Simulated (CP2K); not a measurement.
**PM6 run of C2H5FNSi (SMILES C=C[Si](N)F)**

What is the energy change on altering one bond length of C2H5FNSi at PM6? 

The calculation is run with CP2K 2026.2.

3 further runs of the same task are left out: 1 that didn't finish, 2 set aside as unsound or not needed.

## (1) The molecule

C2H5FNSi has 10 atoms, charge 0, and is taken as a doublet. As SMILES, `C=C[Si](N)F`. The coordinates come from a PBE0-D4/def2-TZVP relaxation. This is one conformer, not always the lowest.

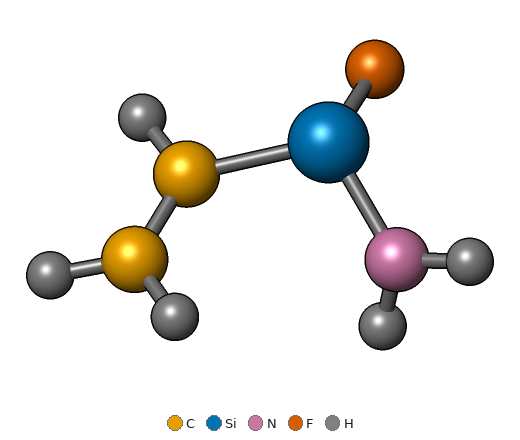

The structure, seen from a chosen angle (carbon amber, silicon blue, nitrogen pink, fluorine orange, hydrogen grey).

## (2) A single-point energy at PM6

job.inp reads:

```
&GLOBAL
 PROJECT job
 RUN_TYPE ENERGY
 PRINT_LEVEL MEDIUM
&END GLOBAL

&FORCE_EVAL
 METHOD QS
 &DFT
  MULTIPLICITY 2
  SPIN_POLARIZED T
  ! Quickstep
  &QS
   METHOD PM6
   EPS_DEFAULT 1.0E-10
   &SE
    &COULOMB
     CUTOFF [angstrom] 50
     RC_RANGE [angstrom] 0
    &END COULOMB
    &EXCHANGE
     CUTOFF [angstrom] 50
     RC_RANGE [angstrom] 0
    &END EXCHANGE
   &END SE
  &END QS
  &POISSON
   PERIODIC NONE
   POISSON_SOLVER ANALYTIC
  &END POISSON
  ! SCF settings
  &SCF
   SCF_GUESS ATOMIC
   EPS_SCF 1.0E-06
   MAX_SCF 100
   &DIAGONALIZATION
    ALGORITHM STANDARD
   &END DIAGONALIZATION
   &MIXING
    METHOD DIRECT_P_MIXING
    ALPHA 0.4
   &END MIXING
  &END SCF
  ! extra output
  &PRINT
   &MOMENTS
    PERIODIC F
    REFERENCE COM
    MAX_MOMENT 1
   &END MOMENTS
   &MO ON
    ENERGIES T
    OCCUPATION_NUMBERS T
    NDIGITS 6
    &EACH
     QS_SCF 0
    &END EACH
    ADD_LAST NUMERIC
   &END MO
   &HIRSHFELD OFF
   &END HIRSHFELD
  &END PRINT
 &END DFT
 ! atoms, cell and kinds
 &SUBSYS
  ! box in angstrom
  &CELL
   ABC 13.5 14.3 13.4
   PERIODIC NONE
  &END CELL
  &COORD
   SCALED T
   C    0.42664074   0.60878671   0.41494030
   C    0.43138889   0.51566783   0.41679851
   Si   0.53066296   0.45089860   0.48178358
   N    0.56727778   0.51310839   0.58349254
   F    0.48775185   0.34826224   0.50659701
   H    0.36929259   0.64587762   0.37410448
   H    0.48030000   0.65173776   0.45429104
   H    0.37701111   0.47573077   0.37461940
   H    0.63070741   0.49943706   0.62001493
   H    0.51843333   0.54876573   0.62589552
  &END COORD
 &END SUBSYS
&END FORCE_EVAL
```

The run is started by

```bash
$ OMP_NUM_THREADS=1 cp2k.psmp job.inp > job.out
```

Standard output:

```text
CP2K| version string:                                       CP2K version 2026.2
[...]
 GLOBAL| Method name                                                        CP2K
[...]
 GLOBAL| Run type                                                         ENERGY
[...]
                             - Atoms:                                         10
[...]
                             - Spherical basis functions:                     30
[...]
 Number of electrons:                                                         15
[...]
     1 P_Mix/Diag. 0.40E+00    0.0     0.44702684       -31.1979350524 -3.12E+01
[...]
    27 DIIS/Diag.  0.17E-06    0.0     0.00000028       -38.1101493863 -6.95E-12
  *** SCF run converged in    27 steps ***
  Core-core repulsion energy [eV]:                           1857.73294878591423
  Core Hamiltonian energy [eV]:                             -1710.27382193277049
  Two-electron integral energy [eV]:                        -2368.97806126777186
  Electronic energy [eV]:                                   -2894.76285256665642
  Total energy [eV]:                                        -1037.02990378074242
  Atomic reference energy [eV]:                              1034.71253641414296
  Heat of formation [kcal/mol]:                               -53.43976523556679
[...]
 SE_DIPOLE| Moment [Debye]         -0.27220839      -2.47893592      -1.04204221
 SE_DIPOLE| Derivative [a.u.]       0.00000000       0.00000000       0.00000000
 ENERGY| Total FORCE_EVAL ( QS ) energy [hartree]            -38.110149386279041
[...]
```

Run time: 0.24 s. Hardware: 1 thread of Arm Neoverse V2, shared host.

## (3) The distorted shape at the same level

qs.inp reads:

```
&global
  project qs
  run_type ENERGY
  print_level MEDIUM
&end

&force_eval
  method Quickstep
  &dft
    multiplicity 2
    unrestricted_kohn_sham T
    &qs
      method PM6
      eps_default 1.0E-10
      &se
        &coulomb
          cutoff [angstrom] 50
          rc_range [angstrom] 0
        &end
        &exchange
          cutoff [angstrom] 50
          rc_range [angstrom] 0
        &end
      &end
    &end
    # cluster boundary conditions
    &poisson
      periodic NONE
      poisson_solver ANALYTIC
    &end
    &scf
      scf_guess ATOMIC
      eps_scf 1.0E-06
      max_scf 100
      &diagonalization
        algorithm STANDARD
      &end
      &mixing
        method DIRECT_P_MIXING
        alpha 0.4
      &end
    &end
    &print
      &moments
        periodic F
        reference COM
        max_moment 1
      &end
      &mo ON
        energies T
        occupation_numbers T
        ndigits 6
        &each
          qs_scf 0
        &end
        add_last NUMERIC
      &end
      &hirshfeld OFF
      &end
    &end
  &end
  &subsys
    &cell
      abc 13.9 14.6 13.6
      periodic NONE
    &end
    &coord
      SCALED T
      C    0.41428932   0.61606705   0.40658684
      C    0.41890083   0.52486158   0.40841772
      Si   0.54424306   0.44239185   0.49165581
      N    0.57980421   0.50332336   0.59186904
      F    0.50256680   0.34186445   0.51610434
      H    0.35859147   0.65239582   0.36635154
      H    0.46640442   0.65813555   0.44535890
      H    0.36608788   0.48574514   0.36685890
      H    0.64140853   0.48993295   0.62785434
      H    0.53236536   0.53824801   0.63364846
    &end
  &end
&end
```

The run is started by

```bash
$ OMP_NUM_THREADS=1 cp2k.psmp -i qs.inp -o qs.out
```

Standard output:

```text
CP2K| version string:                                       CP2K version 2026.2
[...]
 GLOBAL| Method name                                                        CP2K
[...]
 GLOBAL| Run type                                                         ENERGY
[...]
                             - Atoms:                                         10
[...]
                             - Spherical basis functions:                     30
[...]
 Number of electrons:                                                         15
[...]
     1 P_Mix/Diag. 0.40E+00    0.0     0.46853475       -31.3153948149 -3.13E+01
[...]
    32 DIIS/Diag.  0.14E-06    0.0     0.00000083       -38.0505237702 -2.31E-12
  *** SCF run converged in    32 steps ***
  Core-core repulsion energy [eV]:                           1757.90279135852234
  Core Hamiltonian energy [eV]:                             -1706.87743949853666
  Two-electron integral energy [eV]:                        -2172.86552022760497
  Electronic energy [eV]:                                   -2793.31019961233960
  Total energy [eV]:                                        -1035.40740825381681
  Atomic reference energy [eV]:                              1034.71253641414296
  Heat of formation [kcal/mol]:                               -16.02412656542676
[...]
 SE_DIPOLE| Moment [Debye]         -1.12001346      -1.56755169      -1.31909132
 SE_DIPOLE| Derivative [a.u.]       0.00000000       0.00000000       0.00000000
 ENERGY| Total FORCE_EVAL ( QS ) energy [hartree]            -38.050523770195774
[...]
```

It took 0.26 s on 1 thread of Arm Neoverse V2, shared host.

## (4) Summary of results

At PM6:

```
                                                          quantity           value
                                         first shape: total energy    -38.11015 Eh
                                        first shape: dipole moment          2.70 D
                   first shape: HOMO energy (highest over α and β)        -7.01 eV
                                    first shape: heat of formation  -53.4 kcal/mol
                                     distorted shape: total energy    -38.05052 Eh
                                    distorted shape: dipole moment          2.33 D
               distorted shape: HOMO energy (highest over α and β)        -7.55 eV
                                distorted shape: heat of formation  -16.0 kcal/mol
energy change with the C2–Si3 bond stretched from 1.847 to 2.401 Å        1.622 eV
```

In words: With the C2–Si3 bond stretched from 1.847 to 2.401 Å the energy rises by 1.62 eV (157 kJ/mol). The first shape isn't relaxed at this level, so the change isn't measured from a minimum.
